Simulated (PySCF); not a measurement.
**Geometry relaxation of C2H8Br2GeS**

C2H8Br2GeS, SMILES CSC.[Br][GeH2][Br], computed with PBE0-D3(BJ)/ma-def2-SVP geometry optimisation, gas phase (PySCF 2.14.0).

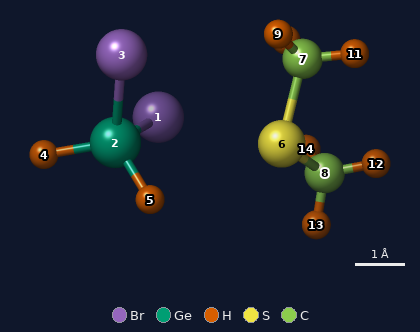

Figure 1. The starting structure (ball-and-stick view, seen at a tilt; atoms are numbered from 1 in the order of the input). Sticks mark near contacts. Bond lengths as drawn: Br–Ge 2.28 Å, C–H 1.09 Å, C–S 1.81 Å and Ge–H 1.50 to 1.52 Å.

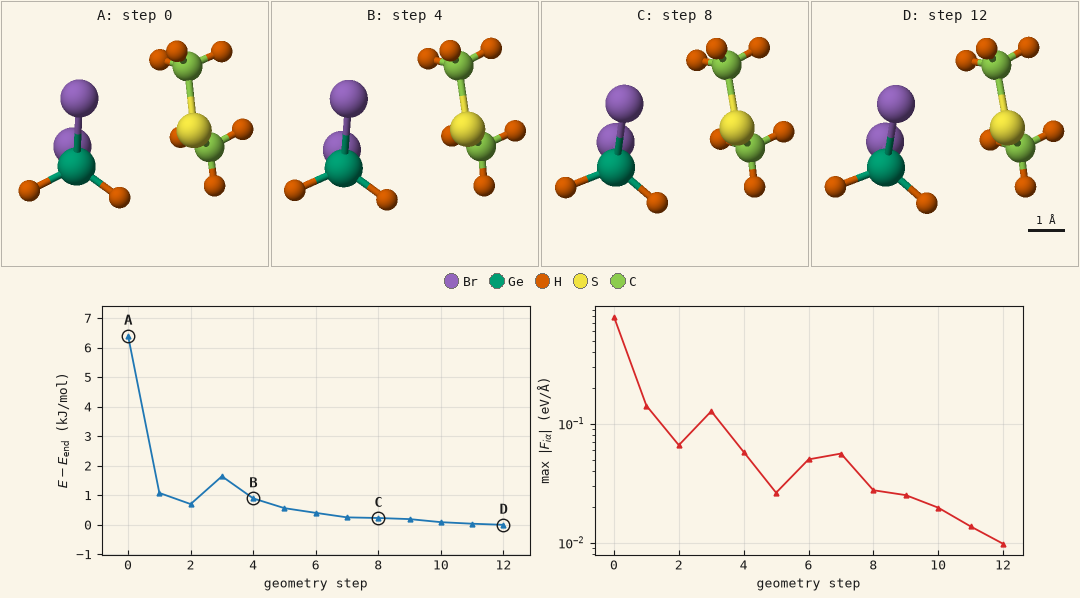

Figure 2. Frames of the relaxation (ball-and-stick view, seen at a tilt) above the curves, on which the letters mark them (steps are counted from 0).

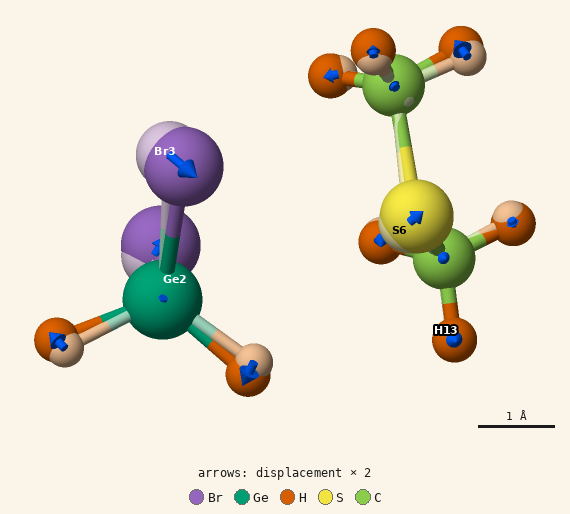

Figure 3. Start (faint) and end (solid) with the displacements as blue arrows, magnified 2 times (ball-and-stick view, seen at a tilt). The two geometries are laid on each other by the best rigid fit. Br3 moves most after the best rigid fit: 0.29 Å. Largest moves by element: Br 0.29 Å, H 0.20 Å, S 0.13 Å, C 0.07 Å, Ge 0.04 Å. Distances before and after: Br1–Ge2 2.281 → 2.310 Å, Ge2–Br3 2.280 → 2.304 Å, Ge2–H5 1.504 → 1.526 Å, Ge2–H4 1.520 → 1.534 Å. Among the angles that change: S6–C8–H12 108.9° → 111.4°, H4–Ge2–H5 113.5° → 115.9°. The energy falls by 6.40 kJ/mol in 12 geometry steps. Largest force component: 0.79 eV/Å at the start, 0.0098 eV/Å at the end. (Atoms are counted from 1 in the order of the input.)

The input and output of the run follow.

**Input**
```
{"job": {"xc": "PBE0", "basis": "ma-def2-SVP", "d3": "d3bj", "grid": 1, "kind": "geom"}, "charge": 0, "multiplicity": 1}
Br    -1.787166     1.216737     0.138651
Ge    -0.030579    -0.204662     0.452192
Br     1.911167     0.987788     0.524191
H     -0.223639    -0.796960     1.838348
H      0.011567    -1.236487    -0.641304
S      0.256351     0.607187    -2.938698
C      0.771257     2.344035    -2.879475
C     -1.397161     0.831148    -3.651193
H      1.760178     2.370893    -2.433176
H      0.068363     2.906402    -2.270088
H      0.805034     2.737979    -3.891248
H     -1.299695     1.289012    -4.631497
H     -1.842823    -0.153714    -3.744701
H     -1.996490     1.451369    -2.989869
```

The first line tells a small driver script what to run in PySCF; the rest is the geometry in Å.

Launch command:
```bash
OMP_NUM_THREADS=1 python <driver script> task.json out
```

**What the program printed**
```
step   0  E = -7702.46787875  max force = 0.015374
step   1  E = -7702.46990534  max force = 0.002756
step   2  E = -7702.47004933  max force = 0.001284
step   3  E = -7702.46969105  max force = 0.002475
step   4  E = -7702.46997588  max force = 0.001126
step   5  E = -7702.47010199  max force = 0.000511
step   6  E = -7702.47016244  max force = 0.000975
step   7  E = -7702.47022067  max force = 0.001090
step   8  E = -7702.47022882  max force = 0.000538
step   9  E = -7702.47024307  max force = 0.000487
step  10  E = -7702.47028247  max force = 0.000383
step  11  E = -7702.47030242  max force = 0.000267
step  12  E = -7702.47031687  max force = 0.000191
optimisation converged
```

**Trajectory as extended XYZ (Å, eV, eV/Å), 13 frames, from step=0 to step=12**
```
14
Properties=species:S:1:pos:R:3:forces:R:3 step=0 energy=-209594.82675
Br   -1.7872    1.2167    0.1386   -0.3901   0.2640  -0.0660
Ge   -0.0306   -0.2047    0.4522   -0.0733  -0.2028   0.1479
Br    1.9112    0.9878    0.5242    0.3934   0.2113   0.0061
H    -0.2236   -0.7970    1.8383   -0.0143  -0.0602   0.2978
H     0.0116   -1.2365   -0.6413    0.0339  -0.2556  -0.3039
S     0.2564    0.6072   -2.9387    0.0073   0.0856  -0.0732
C     0.7713    2.3440   -2.8795   -0.3108  -0.7341  -0.1094
C    -1.3972    0.8312   -3.6512    0.7906  -0.0032   0.3034
H     1.7602    2.3709   -2.4332    0.3774   0.0665   0.1867
H     0.0684    2.9064   -2.2701   -0.1963   0.3239   0.2799
H     0.8050    2.7380   -3.8912    0.0766   0.2980  -0.3841
H    -1.2997    1.2890   -4.6315   -0.1121   0.1731  -0.4449
H    -1.8428   -0.1537   -3.7447   -0.2413  -0.3876  -0.0605
H    -1.9965    1.4514   -2.9899   -0.3409   0.2211   0.2203
14
Properties=species:S:1:pos:R:3:forces:R:3 step=1 energy=-209594.88190
Br   -1.9711    1.1359    0.0972    0.1101  -0.1057   0.0021
Ge   -0.1602   -0.2630    0.4819    0.0090  -0.0285  -0.0042
Br    1.8024    0.9676    0.5643   -0.1074  -0.0482   0.0170
H    -0.3574   -0.8246    1.9053    0.0093   0.0536  -0.1417
H    -0.0756   -1.3062   -0.6415   -0.0067   0.1188   0.1322
S     0.3589    0.6502   -2.9813   -0.0174  -0.0359   0.0158
C     0.8138    2.3876   -2.8618    0.0491   0.0708  -0.0042
C    -1.2886    0.8286   -3.6892   -0.0674   0.0241  -0.0494
H     1.8126    2.4324   -2.4038   -0.0455   0.0040  -0.0227
H     0.1084    2.9396   -2.2203    0.0200  -0.0297  -0.0066
H     0.8551    2.8516   -3.8600    0.0044   0.0033   0.0441
H    -1.2415    1.2882   -4.6894   -0.0117  -0.0215   0.0280
H    -1.7260   -0.1764   -3.7841    0.0353   0.0400   0.0113
H    -1.9329    1.4331   -3.0307    0.0191  -0.0450  -0.0217
14
Properties=species:S:1:pos:R:3:forces:R:3 step=2 energy=-209594.88582
Br   -1.9819    1.0479    0.0596    0.0383  -0.0340   0.0154
Ge   -0.1460   -0.2918    0.4845    0.0105   0.0439  -0.0387
Br    1.7731    0.9907    0.6119   -0.0515  -0.0098   0.0194
H    -0.3581   -0.8600    1.8921   -0.0086  -0.0129   0.0098
H    -0.0108   -1.3171   -0.6373    0.0158   0.0005   0.0066
S     0.3653    0.6734   -2.9964    0.0085  -0.0083   0.0026
C     0.7916    2.4155   -2.8260    0.0266   0.0604  -0.0152
C    -1.2741    0.8336   -3.7282   -0.0660   0.0140  -0.0136
H     1.7881    2.4627   -2.3641   -0.0352  -0.0046  -0.0156
H     0.0773    2.9390   -2.1706    0.0124  -0.0337  -0.0140
H     0.8308    2.9104   -3.8094   -0.0053  -0.0090   0.0380
H    -1.2260    1.2992   -4.7254    0.0077  -0.0100   0.0304
H    -1.6919   -0.1786   -3.8328    0.0294   0.0332   0.0009
H    -1.9378    1.4193   -3.0725    0.0174  -0.0296  -0.0260
14
Properties=species:S:1:pos:R:3:forces:R:3 step=3 energy=-209594.87607
Br   -2.0326    0.7474   -0.0149   -0.1144   0.1206   0.0136
Ge   -0.1214   -0.4350    0.4616   -0.0080   0.0157   0.0108
Br    1.6423    1.0097    0.7641    0.1119   0.0634  -0.0503
H    -0.3626   -1.0873    1.8191   -0.0202  -0.0845   0.1163
H     0.1753   -1.3801   -0.6877    0.0526  -0.0909  -0.1273
S     0.4056    0.7782   -3.0254    0.0095   0.0386  -0.0110
C     0.7253    2.5288   -2.7277    0.0017  -0.0220  -0.0145
C    -1.2128    0.8838   -3.8156   -0.0074  -0.0162   0.0499
H     1.7121    2.5977   -2.2515    0.0095  -0.0043   0.0141
H    -0.0216    2.9616   -2.0448   -0.0242  -0.0177  -0.0032
H     0.7482    3.0964   -3.6703   -0.0201  -0.0129   0.0024
H    -1.1581    1.3787   -4.7971    0.0214   0.0169   0.0175
H    -1.5700   -0.1449   -3.9598   -0.0014  -0.0164  -0.0195
H    -1.9294    1.4088   -3.1666   -0.0111   0.0097   0.0011
14
Properties=species:S:1:pos:R:3:forces:R:3 step=4 energy=-209594.88382
Br   -2.0050    0.8085    0.0174   -0.0205   0.0321   0.0106
Ge   -0.1060   -0.4236    0.4483   -0.0020   0.0114  -0.0011
Br    1.7000    0.9859    0.7033    0.0330   0.0076  -0.0210
H    -0.3357   -1.0781    1.8128    0.0016  -0.0251   0.0426
H     0.1563   -1.3786   -0.7081    0.0059  -0.0294  -0.0579
S     0.3917    0.7673   -3.0161    0.0052   0.0193   0.0012
C     0.7047    2.5189   -2.7222    0.0069  -0.0177  -0.0177
C    -1.2322    0.8711   -3.7946    0.0064  -0.0019   0.0285
H     1.6911    2.5936   -2.2460    0.0057   0.0026   0.0135
H    -0.0459    2.9489   -2.0421   -0.0186  -0.0087   0.0057
H     0.7239    3.0820   -3.6672   -0.0139   0.0046  -0.0024
H    -1.1795    1.3731   -4.7724    0.0038   0.0151   0.0045
H    -1.5885   -0.1570   -3.9450   -0.0014  -0.0133  -0.0144
H    -1.9457    1.3937   -3.1404   -0.0120   0.0035   0.0079
14
Properties=species:S:1:pos:R:3:forces:R:3 step=5 energy=-209594.88725
Br   -1.9509    0.8075    0.0566    0.0078  -0.0168  -0.0263
Ge   -0.0604   -0.4696    0.4030    0.0100  -0.0070  -0.0047
Br    1.7817    0.9026    0.6220   -0.0055  -0.0121   0.0182
H    -0.2624   -1.1453    1.7663    0.0176   0.0066  -0.0209
H     0.1530   -1.4107   -0.7802   -0.0201   0.0165   0.0068
S     0.3747    0.8121   -3.0034   -0.0053  -0.0101   0.0113
C     0.6435    2.5646   -2.6812    0.0134  -0.0030  -0.0063
C    -1.2587    0.8953   -3.7632    0.0124   0.0082  -0.0076
H     1.6253    2.6575   -2.1980   -0.0014   0.0075   0.0082
H    -0.1230    2.9630   -1.9993   -0.0060  -0.0019   0.0094
H     0.6510    3.1410   -3.6182   -0.0066   0.0158   0.0019
H    -1.2207    1.4235   -4.7279   -0.0164   0.0089   0.0000
H    -1.5948   -0.1358   -3.9390    0.0031  -0.0041  -0.0048
H    -1.9782    1.3891   -3.0930   -0.0031  -0.0086   0.0149
14
Properties=species:S:1:pos:R:3:forces:R:3 step=6 energy=-209594.88890
Br   -1.8974    0.7411    0.0418    0.0316  -0.0350  -0.0276
Ge    0.0000   -0.5464    0.3271    0.0078  -0.0069  -0.0040
Br    1.8501    0.8146    0.5697   -0.0369  -0.0402   0.0200
H    -0.1852   -1.2667    1.6724    0.0162   0.0284  -0.0501
H     0.1975   -1.4537   -0.8876   -0.0228   0.0415   0.0342
S     0.3733    0.8967   -2.9989   -0.0085  -0.0237   0.0215
C     0.5541    2.6429   -2.5934    0.0172   0.0055  -0.0110
C    -1.2678    0.9352   -3.7453    0.0156   0.0215  -0.0251
H     1.5264    2.7614   -2.0967   -0.0028   0.0068   0.0075
H    -0.2371    2.9710   -1.9022   -0.0007  -0.0054   0.0145
H     0.5395    3.2610   -3.5033   -0.0036   0.0215   0.0066
H    -1.2588    1.5038   -4.6873   -0.0233   0.0057  -0.0044
H    -1.5592   -0.1017   -3.9621    0.0056  -0.0012  -0.0007
H    -2.0040    1.3704   -3.0529    0.0045  -0.0184   0.0187
14
Properties=species:S:1:pos:R:3:forces:R:3 step=7 energy=-209594.89048
Br   -1.8754    0.7052    0.0026    0.0368  -0.0387   0.0016
Ge    0.0168   -0.6000    0.2581    0.0018  -0.0017  -0.0051
Br    1.8819    0.7314    0.5455   -0.0549  -0.0510   0.0051
H    -0.1683   -1.3538    1.5852   -0.0001   0.0296  -0.0561
H     0.1984   -1.4766   -0.9817   -0.0066   0.0429   0.0411
S     0.3913    0.9731   -2.9845   -0.0033  -0.0226   0.0090
C     0.5015    2.7056   -2.5022   -0.0001   0.0143   0.0044
C    -1.2521    0.9771   -3.7267   -0.0005   0.0198  -0.0222
H     1.4642    2.8407   -1.9908   -0.0043   0.0037  -0.0003
H    -0.3080    2.9704   -1.8044    0.0120  -0.0057   0.0088
H     0.4676    3.3628   -3.3839    0.0036   0.0156   0.0110
H    -1.2721    1.5877   -4.6418   -0.0111   0.0048  -0.0055
H    -1.5007   -0.0607   -3.9896    0.0105   0.0118   0.0007
H    -2.0033    1.3492   -3.0133    0.0161  -0.0229   0.0074
14
Properties=species:S:1:pos:R:3:forces:R:3 step=8 energy=-209594.89070
Br   -1.8871    0.6895   -0.0336    0.0163  -0.0170   0.0271
Ge   -0.0008   -0.6204    0.2267   -0.0121   0.0011  -0.0022
Br    1.8696    0.6855    0.5605   -0.0231  -0.0099  -0.0206
H    -0.1944   -1.3878    1.5410   -0.0276  -0.0062  -0.0149
H     0.1797   -1.4762   -1.0237    0.0158   0.0046   0.0026
S     0.4170    1.0058   -2.9734    0.0085   0.0077  -0.0144
C     0.5060    2.7284   -2.4503   -0.0218   0.0137   0.0176
C    -1.2229    1.0050   -3.7236   -0.0171  -0.0056   0.0040
H     1.4632    2.8627   -1.9282   -0.0022  -0.0037  -0.0067
H    -0.3108    2.9662   -1.7510    0.0165  -0.0013   0.0023
H     0.4696    3.4083   -3.3150    0.0069  -0.0014   0.0136
H    -1.2572    1.6436   -4.6191    0.0131   0.0088   0.0034
H    -1.4487   -0.0294   -4.0194    0.0106   0.0205  -0.0032
H    -1.9828    1.3352   -2.9986    0.0163  -0.0112  -0.0085
14
Properties=species:S:1:pos:R:3:forces:R:3 step=9 energy=-209594.89109
Br   -1.8987    0.6664   -0.0487   -0.0045   0.0019   0.0210
Ge   -0.0132   -0.6425    0.2067   -0.0107   0.0017  -0.0028
Br    1.8551    0.6582    0.5572   -0.0012   0.0060  -0.0135
H    -0.2142   -1.4204    1.5121   -0.0251  -0.0213   0.0047
H     0.1733   -1.4852   -1.0499    0.0159  -0.0128  -0.0192
S     0.4348    1.0327   -2.9667    0.0081   0.0142  -0.0124
C     0.5091    2.7468   -2.4128   -0.0202   0.0042   0.0128
C    -1.2012    1.0312   -3.7254   -0.0120  -0.0086   0.0091
H     1.4630    2.8782   -1.8843    0.0016  -0.0044  -0.0048
H    -0.3118    2.9669   -1.7126    0.0100  -0.0014   0.0041
H     0.4720    3.4419   -3.2652    0.0048  -0.0028   0.0117
H    -1.2391    1.6871   -4.6081    0.0160   0.0107   0.0064
H    -1.4138    0.0005   -4.0426    0.0083   0.0152  -0.0078
H    -1.9674    1.3368   -2.9966    0.0089  -0.0026  -0.0093
14
Properties=species:S:1:pos:R:3:forces:R:3 step=10 energy=-209594.89216
Br   -1.9032    0.6603   -0.0467   -0.0177   0.0094   0.0033
Ge   -0.0194   -0.6506    0.2022   -0.0048  -0.0030  -0.0043
Br    1.8465    0.6529    0.5527    0.0068   0.0018   0.0027
H    -0.2276   -1.4330    1.5038   -0.0093  -0.0196   0.0054
H     0.1742   -1.4894   -1.0562    0.0040  -0.0113  -0.0197
S     0.4407    1.0401   -2.9654    0.0046   0.0090  -0.0011
C     0.5117    2.7504   -2.3993   -0.0040  -0.0025   0.0023
C    -1.1925    1.0421   -3.7297    0.0033   0.0005   0.0019
H     1.4654    2.8780   -1.8697    0.0048  -0.0010   0.0020
H    -0.3094    2.9663   -1.6986    0.0007  -0.0038   0.0089
H     0.4766    3.4507   -3.2472   -0.0001   0.0032   0.0070
H    -1.2263    1.7053   -4.6071    0.0067   0.0108   0.0043
H    -1.4020    0.0141   -4.0562    0.0053   0.0042  -0.0120
H    -1.9618    1.3407   -3.0020   -0.0003   0.0023  -0.0008
14
Properties=species:S:1:pos:R:3:forces:R:3 step=11 energy=-209594.89271
Br   -1.9100    0.6553   -0.0503   -0.0098   0.0038  -0.0009
Ge   -0.0280   -0.6604    0.1944   -0.0030  -0.0032  -0.0050
Br    1.8397    0.6395    0.5519    0.0000  -0.0036   0.0047
H    -0.2404   -1.4488    1.4923   -0.0051  -0.0137  -0.0012
H     0.1684   -1.4944   -1.0674   -0.0019  -0.0047  -0.0128
S     0.4485    1.0495   -2.9620    0.0028   0.0030   0.0038
C     0.5158    2.7547   -2.3809    0.0012   0.0006   0.0005
C    -1.1810    1.0573   -3.7337    0.0045   0.0011  -0.0003
H     1.4683    2.8789   -1.8486    0.0041  -0.0004   0.0040
H    -0.3069    2.9641   -1.6802    0.0006  -0.0048   0.0082
H     0.4821    3.4618   -3.2233   -0.0015   0.0048   0.0074
H    -1.2108    1.7300   -4.6039    0.0035   0.0107   0.0033
H    -1.3872    0.0326   -4.0728    0.0044   0.0046  -0.0112
H    -1.9545    1.3470   -3.0068    0.0001   0.0018  -0.0004
14
Properties=species:S:1:pos:R:3:forces:R:3 step=12 energy=-209594.89310
Br   -1.9166    0.6508   -0.0547   -0.0042  -0.0008  -0.0024
Ge   -0.0364   -0.6692    0.1868   -0.0033  -0.0047  -0.0041
Br    1.8324    0.6272    0.5523   -0.0026  -0.0063   0.0038
H    -0.2517   -1.4632    1.4813   -0.0045  -0.0091  -0.0069
H     0.1613   -1.4986   -1.0782   -0.0044   0.0000  -0.0076
S     0.4557    1.0569   -2.9579    0.0010   0.0002   0.0055
C     0.5208    2.7574   -2.3634    0.0038   0.0021   0.0011
C    -1.1700    1.0720   -3.7376    0.0047   0.0027  -0.0030
H     1.4721    2.8779   -1.8281    0.0024  -0.0002   0.0045
H    -0.3037    2.9611   -1.6631    0.0017  -0.0043   0.0075
H     0.4890    3.4709   -3.2005   -0.0019   0.0047   0.0077
H    -1.1949    1.7541   -4.6006    0.0016   0.0098   0.0031
H    -1.3740    0.0510   -4.0891    0.0043   0.0056  -0.0092
H    -1.9475    1.3541   -3.0119    0.0015   0.0003  -0.0001
```

**Results in brief**

- outcome: converged
- total energy: −7702.470317 hartree
- dipole moment: 1.29 D
- point group: C1
- hardware: 1 CPU thread, shared host
- wall time: 7.4 min
- peak memory: 1.3 GiB

Hardware used: one thread of Intel Xeon Platinum 8259CL. The machine was shared with other jobs.
